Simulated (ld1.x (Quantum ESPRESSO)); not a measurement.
# How the rcutus of the s waves shapes a PAW potential for Dy

Aim: generate and test one potential in full, then change the rcutus of the s waves and see what happens to hardness, ghosts and transferability.

Method: ld1.x (Quantum ESPRESSO) 7.5, PBE, scalar-relativistic.

2 further runs of the same task are left out: 2 that didn't finish.

### 1 Settings

Typed settings, in words:

| Item | Value |
| --- | --- |
| element | dysprosium (Dy, Z = 66) |
| type | PAW |
| frozen core | [Kr] 4d10 |
| valence charge | 20 |
| reference configuration | 4f10 5s2 5p6 5d0 6s1 6p0 (charge +1) |
| partial waves | 5s (bound): rcut 1.40, rcutus 1.48 bohr; 6s (bound): rcut 1.40, rcutus 1.48 bohr; 5p (bound): rcut 2.00, rcutus 2.25 bohr; 6p (bound, empty): rcut 2.00, rcutus 2.25 bohr; 5d (bound, empty): rcut 1.75, rcutus 2.05 bohr; 5d channel at 0.95 Ry: rcut 1.75, rcutus 2.05 bohr; 4f (bound): rcut 0.90, rcutus 1.05 bohr; 4f channel at -0.35 Ry: rcut 0.90, rcutus 1.05 bohr |
| local potential | all-electron potential smoothed inside 0.90 bohr (lloc = -2) |
| core correction | Bessel-smoothed model core inside 1.05 bohr |
| augmentation charge | BESSEL, radius 0.80 bohr |

The nodes and maxima of the atom's own shells, from an earlier all-electron run, set the scale for the radii.

All-electron outer shells of the reference configuration (PBE, scalar-relativistic, ld1.x):

```json
{"shell": "4p", "level (eV)": "-298.01", "outermost node (bohr)": "0.28", "outermost maximum (bohr)": "0.51"}
{"shell": "4d", "level (eV)": "-159.43", "outermost node (bohr)": "0.26", "outermost maximum (bohr)": "0.53"}
{"shell": "5s", "level (eV)": "-55.41", "outermost node (bohr)": "0.63", "outermost maximum (bohr)": "1.16"}
{"shell": "5p", "level (eV)": "-31.83", "outermost node (bohr)": "0.67", "outermost maximum (bohr)": "1.33"}
{"shell": "4f", "level (eV)": "-9.54", "outermost node (bohr)": "–", "outermost maximum (bohr)": "0.54"}
{"shell": "6s", "level (eV)": "-8.85", "outermost node (bohr)": "1.57", "outermost maximum (bohr)": "3.23"}
{"shell": "5d", "level (eV)": "-6.86", "outermost node (bohr)": "0.76", "outermost maximum (bohr)": "2.01"}
{"shell": "6p", "level (eV)": "-5.43", "outermost node (bohr)": "1.89", "outermost maximum (bohr)": "4.20"}
```

### 2 The first potential

Dy.in reads:

```
 &input
   title='Dy', zed=66., rel=1, dft='PBE', iswitch=3,
   config='[Xe] 4f10 5d0 6s1 6p0',
   nld=4, rlderiv=2.45, eminld=-6.0, emaxld=5.0, deld=0.02
 /
 &inputp
   pseudotype=3, lpaw=.true., tm=.true., lloc=-2, rcloc=0.90,
   nlcc=.true., new_core_ps=.true., rcore=1.05,
   which_augfun='BESSEL', rmatch_augfun=0.80,
   file_pseudopw='Dy.UPF', file_wfcaegen='ae.wfc', file_wfcncgen='nc.wfc', file_beta='beta', file_chi='chi', file_wfcusgen='us.wfc'
 /
8
5S  1  0   2.00   0.00  1.40  1.48  0.0
6S  2  0   1.00   0.00  1.40  1.48  0.0
5P  2  1   6.00   0.00  2.00  2.25  0.0
6P  3  1   0.00   0.00  2.00  2.25  0.0
5D  3  2   0.00   0.00  1.75  2.05  0.0
5D  3  2   0.00   0.95  1.75  2.05  0.0
4F  4  3  10.00   0.00  0.90  1.05  0.0
4F  4  3   0.00  -0.35  0.90  1.05  0.0
 &test
   configts(1)='4f10 5s2 5p6 5d0 6s1 6p0'
 /
```

Launch:

```sh
ld1.x < Dy.in > Dy.out
```

What the program wrote to Dy.out (without the banner and most projector matrices):

```text
     Program LD1 v.7.5
     --------------------------- All-electron run ----------------------------

     Dy
     scalar relativistic calculation

     atomic number is 66.00
     dft =PBE   lsd =0 sic =0 latt =0  beta=0.20 tr2=1.0E-14
     Exchange-correlation= PBE
                           (   1   4   3   4   0   0   0)
     mesh =1265 r(mesh) = 100.51885 a.u. xmin = -7.00 dx = 0.01250
     1 Ry =  13.60569312 eV, c = 137.03599908

     n l     nl                  e(Ry)          e(Ha)          e(eV)
     1 0     1S 1( 2.00)     -3944.6221     -1972.3110    -53669.3178
     2 0     2S 1( 2.00)      -657.2599      -328.6299     -8942.4762
     2 1     2P 1( 6.00)      -583.1823      -291.5911     -7934.5991
     3 0     3S 1( 2.00)      -146.6640       -73.3320     -1995.4656
     3 1     3P 1( 6.00)      -123.9275       -61.9637     -1686.1193
     4 0     4S 1( 2.00)       -29.3860       -14.6930      -399.8174
     4 1     4P 1( 6.00)       -21.9032       -10.9516      -298.0087
     3 2     3D 1(10.00)       -94.7117       -47.3559     -1288.6184
     5 0     5S 1( 2.00)        -4.0729        -2.0365       -55.4153
     5 1     5P 1( 6.00)        -2.3395        -1.1697       -31.8301
     4 2     4D 1(10.00)       -11.7180        -5.8590      -159.4311
     4 3     4F 1(10.00)        -0.7011        -0.3505        -9.5387
     5 2     5D 1( 0.00)        -0.5045        -0.2522        -6.8635
     6 0     6S 1( 1.00)        -0.6501        -0.3250        -8.8448
     6 1     6P 1( 0.00)        -0.3988        -0.1994        -5.4261

     final scf error:  8.4E-15 reached in  30 iterations

     Etot =  -24314.060091 Ry,  -12157.030046 Ha, -330809.640177 eV

     Ekin =   26234.314907 Ry,   13117.157454 Ha,  356936.037917 eV
     Encl =  -59474.229770 Ry,  -29737.114885 Ha, -809188.118971 eV
     Eh   =    9451.568615 Ry,    4725.784308 Ha,  128595.142110 eV
     Exc  =    -525.713844 Ry,    -262.856922 Ha,   -7152.701234 eV

     normalization and overlap integrals

     s(1S/1S) =  1.000000  <r> =   0.0211  <r2> =    0.0006  r(max) =   0.0134
     s(2S/2S) =  1.000000  <r> =   0.0898  <r2> =    0.0095  r(max) =   0.0760
     s(2P/2P) =  1.000000  <r> =   0.0795  <r2> =    0.0077  r(max) =   0.0614
     s(3S/3S) =  1.000000  <r> =   0.2345  <r2> =    0.0628  r(max) =   0.2145
     s(3P/3P) =  1.000000  <r> =   0.2334  <r2> =    0.0631  r(max) =   0.2118
     s(4S/4S) =  1.000000  <r> =   0.5299  <r2> =    0.3170  r(max) =   0.4955
     s(4P/4P) =  1.000000  <r> =   0.5616  <r2> =    0.3589  r(max) =   0.5145
     s(3D/3D) =  1.000000  <r> =   0.2121  <r2> =    0.0528  r(max) =   0.1734
     s(5S/5S) =  1.000000  <r> =   1.3010  <r2> =    1.9070  r(max) =   1.1593
     s(5P/5P) =  1.000000  <r> =   1.5428  <r2> =    2.7120  r(max) =   1.3302
     s(4D/4D) =  1.000000  <r> =   0.6098  <r2> =    0.4318  r(max) =   0.5341
     s(4F/4F) =  1.000000  <r> =   0.8748  <r2> =    1.0578  r(max) =   0.5408
     s(5D/5D) =  1.000000  <r> =   2.7987  <r2> =    9.4978  r(max) =   2.0094
     s(6S/6S) =  1.000000  <r> =   3.7169  <r2> =   15.5613  r(max) =   3.2312
     s(6P/6P) =  1.000000  <r> =   4.8297  <r2> =   26.2740  r(max) =   4.2011

     ------------------------ End of All-electron run ------------------------

     --------------------- Generating PAW atomic setup --------------------

      Generating local potential from pseudized AE potential:
      Matching radius rcloc =   0.9000
      Enforcing V''(0)=0 (lloc=-2)

      Local pseudo, rcloc= 0.892 Estimated cut-off energy=    39.87 Ry

      Computing core charge for nlcc:

       r > 1.06 : true rho core
      Core charge pseudized with two Bessel functions
      Integrated core pseudo-charge :  13.89
      Wfc-us  5S rcutus= 1.470  Estimated cut-off energy=    22.85 Ry
      Wfc-us  6S rcutus= 1.470  Estimated cut-off energy=    32.36 Ry
      Wfc-us  5P rcutus= 2.249  Estimated cut-off energy=    16.61 Ry
      Wfc-us  6P rcutus= 2.249  Estimated cut-off energy=    29.96 Ry
      Wfc-us  5D rcutus= 2.035  Estimated cut-off energy=    26.79 Ry
      Wfc-us  5D rcutus= 2.035  Estimated cut-off energy=    30.67 Ry
      Wfc-us  4F rcutus= 1.062  Estimated cut-off energy=   139.43 Ry
      Wfc-us  4F rcutus= 1.062  Estimated cut-off energy=   141.77 Ry

     Required augmentation: BESSEL   radius:    0.800000
     Suggested rho cutoff for augmentation: 237.49 Ry

     Estimated PAW energy = -776.676626 Ryd

     The PAW screened D coefficients
    16.33227     5.19262     0.00000     0.00000     0.00000     0.00000
     0.00000     0.00000
     5.19262     1.66321     0.00000     0.00000     0.00000     0.00000
     0.00000     0.00000
     0.00000     0.00000     2.78034     1.75664     0.00000     0.00000
     0.00000     0.00000
     0.00000     0.00000     1.75664     0.89200     0.00000     0.00000
     0.00000     0.00000
     0.00000     0.00000     0.00000     0.00000     0.41763     0.45846
     0.00000     0.00000
     0.00000     0.00000     0.00000     0.00000     0.45846     0.51692
     0.00000     0.00000
     0.00000     0.00000     0.00000     0.00000     0.00000     0.00000
    -3.37296    -1.94104
     0.00000     0.00000     0.00000     0.00000     0.00000     0.00000
    -1.94104    -1.11546

     The PAW descreened D coefficients (US)
    -4.08696    -1.20308     0.00000     0.00000     0.00000     0.00000
     0.00000     0.00000
    -1.20308    -0.35028     0.00000     0.00000     0.00000     0.00000
     0.00000     0.00000
     0.00000     0.00000     2.07250    -2.56259     0.00000     0.00000
     0.00000     0.00000
     0.00000     0.00000    -2.56259    -2.03436     0.00000     0.00000
     0.00000     0.00000
     0.00000     0.00000     0.00000     0.00000    -0.54826    -0.41685
     0.00000     0.00000
     0.00000     0.00000     0.00000     0.00000    -0.41685    -0.26296
     0.00000     0.00000
     0.00000     0.00000     0.00000     0.00000     0.00000     0.00000
    10.43399     6.27872
     0.00000     0.00000     0.00000     0.00000     0.00000     0.00000
     6.27872     3.77757

     ------------------- End of pseudopotential generation -------------------

     [... the all-electron block is printed once more ...]


     Computing logarithmic derivative in   2.43907
     Computing logarithmic derivative in   2.43907
     Computing the partial wave expansion
     R is outside the sphere for l=    0 j= 0.00
     R is outside the sphere for l=    0 j= 0.00
     R is outside the sphere for l=    1 j= 0.00
     R is outside the sphere for l=    1 j= 0.00
     R is outside the sphere for l=    2 j= 0.00
     R is outside the sphere for l=    2 j= 0.00
     R is outside the sphere for l=    3 j= 0.00
     R is outside the sphere for l=    3 j= 0.00

     ---------------------- Testing the pseudopotential ----------------------

     Dy
     scalar relativistic calculation

     atomic number is 66.00   valence charge is 20.00
     dft = SLA  PW   PBX  PBC   lsd =0 sic =0 latt =0  beta=0.20 tr2=1.0E-14
     mesh =1265 r(mesh) = 100.51885 xmin = -7.00 dx = 0.01250

     n l     nl             e AE (Ry)        e PS (Ry)    De AE-PS (Ry)
     4 3     4F   1(10.00)       -0.70108       -0.70109        0.00000
     1 0     5S   1( 2.00)       -4.07295       -4.07297        0.00002
     2 1     5P   1( 6.00)       -2.33947       -2.33948        0.00002
     3 2     5D   1( 0.00)       -0.50446       -0.50447        0.00001
     2 0     6S   1( 1.00)       -0.65008       -0.65008        0.00000
     3 1     6P   1( 0.00)       -0.39881       -0.39882        0.00001

     eps = 4.3E-16  iter = 13

     Etot =  -24314.060091 Ry,  -12157.030046 Ha, -330809.640177 eV
     Etotps =  -776.676464 Ry,    -388.338232 Ha,  -10567.221623 eV

     Ekin =     561.682761 Ry,     280.841381 Ha,    7642.083282 eV
     Encl =   -1086.953515 Ry,    -543.476757 Ha,  -14788.755963 eV
     Ehrt =     274.308118 Ry,     137.154059 Ha,    3732.152074 eV
     Ecxc =    -525.713828 Ry,    -262.856914 Ha,   -7152.701016 eV
     (Ecc =     -37.757663 Ry,     -18.878831 Ha,    -513.719169 eV)

     ---------------------- End of pseudopotential test ----------------------
```

Run time: 2.4 s. Hardware: 1 thread, shared host. (Generation and the later configuration tests together.)

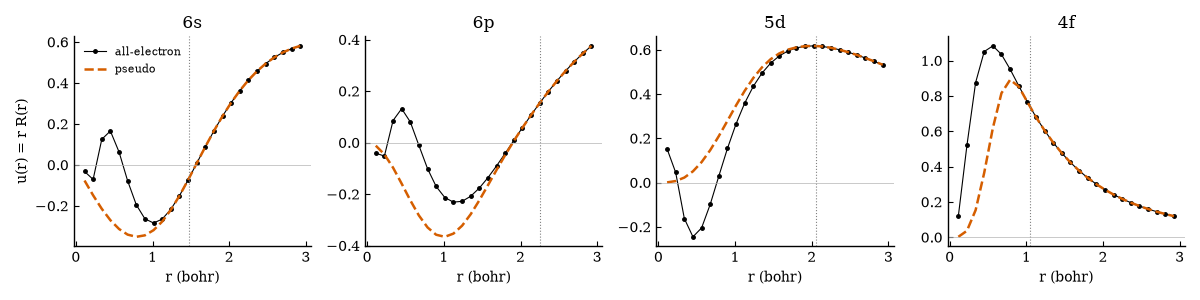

Bound waves of the atom and their pseudo partners (6s, 6p, 5d, 4f), with the matching radii dotted. The curves join 26 sampled radii, too few to resolve the innermost nodes.

### 3 Transferability test

Dy.test.in reads:

```
 &input
   title='Dy', zed=66., rel=1, dft='PBE', iswitch=2,
   config='[Xe] 4f10 5d0 6s1 6p0'
 /
 &test
   file_pseudo='Dy.UPF', nconf=8,
   configts(1)='4f10 5s2 5p6 5d0 6s1 6p0',
   configts(2)='4f10 5s2 5p6 5d0 6s2 6p0',
   configts(3)='4f10 5s2 5p6 5d0 6s0 6p0',
   configts(4)='4f9 5s2 5p6 5d0 6s0 6p0',
   configts(5)='4f10 5s2 5p6 5d0 6s1.5 6p0',
   configts(6)='4f10 5s2 5p6 5d1 6s1 6p0',
   configts(7)='4f8 5s2 5p6 5d0 6s0 6p0',
   configts(8)='4f10 5s2 5p6 5d0.5 6s1.5 6p0'
 /
```

Launch:

```sh
ld1.x < Dy.test.in > Dy.test.out
```

Dy.test.out, the pseudopotential blocks, each with the warnings that came before it:

```text
     ---------------------- Testing the pseudopotential ----------------------

     Dy
     scalar relativistic calculation

     atomic number is 66.00   valence charge is 20.00
     dft =SLA  PW   PBX  PBC   lsd =0 sic =0 latt =0  beta=0.20 tr2=1.0E-14
     mesh =1265 r(mesh) = 100.51885 xmin = -7.00 dx = 0.01250

     n l     nl             e AE (Ry)        e PS (Ry)    De AE-PS (Ry)
     4 3     4F   1(10.00)       -0.70108       -0.70109        0.00000
     1 0     5S   1( 2.00)       -4.07295       -4.07297        0.00002
     2 1     5P   1( 6.00)       -2.33947       -2.33948        0.00002
     3 2     5D   1( 0.00)       -0.50446       -0.50447        0.00001
     2 0     6S   1( 1.00)       -0.65008       -0.65008        0.00000
     3 1     6P   1( 0.00)       -0.39881       -0.39882        0.00001

     eps = 3.9E-16  iter = 13

     Etot =  -24314.060091 Ry,  -12157.030046 Ha, -330809.640177 eV
     Etotps =  -776.676464 Ry,    -388.338232 Ha,  -10567.221623 eV

     Ekin =     561.682761 Ry,     280.841381 Ha,    7642.083283 eV
     Encl =   -1086.953515 Ry,    -543.476757 Ha,  -14788.755964 eV
     Ehrt =     274.308118 Ry,     137.154059 Ha,    3732.152074 eV
     Ecxc =    -525.713828 Ry,    -262.856914 Ha,   -7152.701016 eV
     (Ecc =     -37.757663 Ry,     -18.878831 Ha,    -513.719169 eV)

     ---------------------- End of pseudopotential test ----------------------

     ---------------------- Testing the pseudopotential ----------------------

     Dy
     scalar relativistic calculation

     atomic number is 66.00   valence charge is 20.00
     dft =SLA  PW   PBX  PBC   lsd =0 sic =0 latt =0  beta=0.20 tr2=1.0E-14
     mesh =1265 r(mesh) = 100.51885 xmin = -7.00 dx = 0.01250

     n l     nl             e AE (Ry)        e PS (Ry)    De AE-PS (Ry)
     4 3     4F   1(10.00)       -0.22844       -0.23169        0.00325
     1 0     5S   1( 2.00)       -3.59539       -3.59362       -0.00178
     2 1     5P   1( 6.00)       -1.86308       -1.86316        0.00008
     3 2     5D   1( 0.00)       -0.08603       -0.08610        0.00006
     2 0     6S   1( 2.00)       -0.27532       -0.27524       -0.00009
     3 1     6P   1( 0.00)       -0.08520       -0.08514       -0.00007

     eps = 8.1E-15  iter = 20

     Etot =  -24314.518395 Ry,  -12157.259197 Ha, -330815.875713 eV
     Etotps =  -777.134901 Ry,    -388.567450 Ha,  -10573.458976 eV
     dEtot_ae =      -0.458303 Ry
     dEtot_ps =      -0.458437 Ry,   Delta E=       0.000134 Ry

     Ekin =     561.517583 Ry,     280.758792 Ha,    7639.835922 eV
     Encl =   -1096.137519 Ry,    -548.068759 Ha,  -14913.710701 eV
     Ehrt =     283.467910 Ry,     141.733955 Ha,    3856.777395 eV
     Ecxc =    -525.982876 Ry,    -262.991438 Ha,   -7156.361592 eV
     (Ecc =     -37.757663 Ry,     -18.878831 Ha,    -513.719169 eV)

     ---------------------- End of pseudopotential test ----------------------

     Warning: n=1, l=0 expected 0 nodes, found 1
     ---------------------- Testing the pseudopotential ----------------------

     Dy
     scalar relativistic calculation

     atomic number is 66.00   valence charge is 20.00
     dft =SLA  PW   PBX  PBC   lsd =0 sic =0 latt =0  beta=0.20 tr2=1.0E-14
     mesh =1265 r(mesh) = 100.51885 xmin = -7.00 dx = 0.01250

     n l     nl             e AE (Ry)        e PS (Ry)    De AE-PS (Ry)
     4 3     4F   1(10.00)       -1.25505       -1.29103        0.03598  !
     1 0     5S   1( 2.00)       -4.63290       -4.61656       -0.01633  !
     2 1     5P   1( 6.00)       -2.89505       -2.88387       -0.01119  !
     3 2     5D   1( 0.00)       -0.99648       -0.99595       -0.00053
     2 0     6S   1( 0.00)       -1.06688       -1.05960       -0.00728  !
     3 1     6P   1( 0.00)       -0.74504       -0.73966       -0.00538  !

     eps = 1.8E-15  iter = 41

     Etot =  -24313.202567 Ry,  -12156.601283 Ha, -330797.972961 eV
     Etotps =  -775.848305 Ry,    -387.924152 Ha,  -10555.953946 eV
     dEtot_ae =       0.857525 Ry
     dEtot_ps =       0.828159 Ry,   Delta E=       0.029366 Ry

     Ekin =     546.900961 Ry,     273.450481 Ha,    7440.966650 eV
     Encl =   -1061.326153 Ry,    -530.663076 Ha,  -14440.077934 eV
     Ehrt =     263.781470 Ry,     131.890735 Ha,    3588.929733 eV
     Ecxc =    -525.204584 Ry,    -262.602292 Ha,   -7145.772396 eV
     (Ecc =     -37.757663 Ry,     -18.878831 Ha,    -513.719169 eV)

     ---------------------- End of pseudopotential test ----------------------
```

5 tests gave no usable energy difference (4f9 5s2 5p6 5d0 6s0 6p0; 4f10 5s2 5p6 5d0 6s1.5 6p0; 4f10 5s2 5p6 5d1 6s1 6p0; 4f8 5s2 5p6 5d0 6s0 6p0; others); the test run stopped with "negative rho".

Energies count from the reference configuration 4f10 5s2 5p6 5d0 6s1 6p0; the error is all-electron less pseudo. A star marks tests that logged a warning.

| valence configuration | charge | ΔE all-electron (eV) | error AE − PS (meV) |
| --- | --- | --- | --- |
| 4f10 5s2 5p6 5d0 6s2 6p0 | 0 | -6.236 | +1.8 |
| 4f10 5s2 5p6 5d0 6s0 6p0 * | +2 | 11.667 | +400 |

### 4 Does it scatter like the atom?

Taken from the files of the generation run. The phase is arctan(r·u′/u) with u = r·R, unwrapped, with energies in Ry. A pole is an energy at which the radial function vanishes at the test radius. The pseudo phase is shifted by a multiple of π to meet the all-electron one at the reference energy. Levels narrower than the energy grid can be missing from the poles. Where the grid stepped over a known ghost or core level, its pole and its step of π were put in at the level's energy. Left out: p, where the overlap operator is not positive , so their phases aren't trusted. The last column is the largest difference on the grid between −1 and +1 Ry.

| channel | radius (bohr) | reference (Ry) | poles AE | poles PS | window around the reference with phases within 0.05 rad (Ry) | largest difference near zero (rad) |
| --- | --- | --- | --- | --- | --- | --- |
| s | 2.44 | -0.65 | -3.87, 4.66 | -4.09, -3.87, 4.67 | above -4.1 | 0.000 |
| d | 2.44 | -0.50 | 1.06 | 1.06 | below 4.2 | 0.000 |
| f | 2.44 | -0.70 | -0.63, 4.74 | -0.63, 4.74 | the whole range | 0.001 |

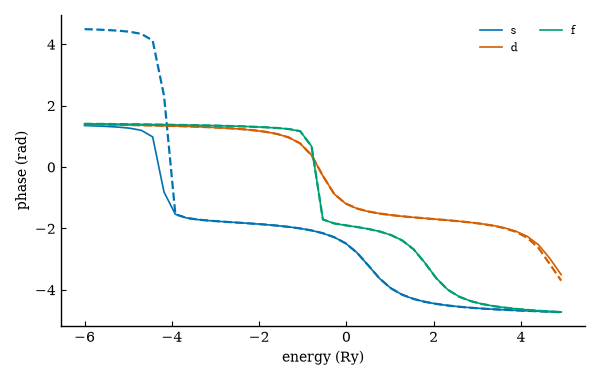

Phases by channel: all-electron solid, pseudo dashed.

### 5 Plane-wave convergence, by spherical Bessel functions

This step uses the generator's waves and projectors in a separate script. Basis: spherical Bessel functions vanishing at 20 bohr, q² up to the cutoff; potential fixed at the reference.

No cutoffs are read. The overlap operator is not positive in p (lowest eigenvalue -0.195), so the test is not defined there. Ghost test: ghost state, bound below the all-electron valence or empty levels of the same l: s at -55.6 eV (p not tested).

(Continued in part 2 of 2.)
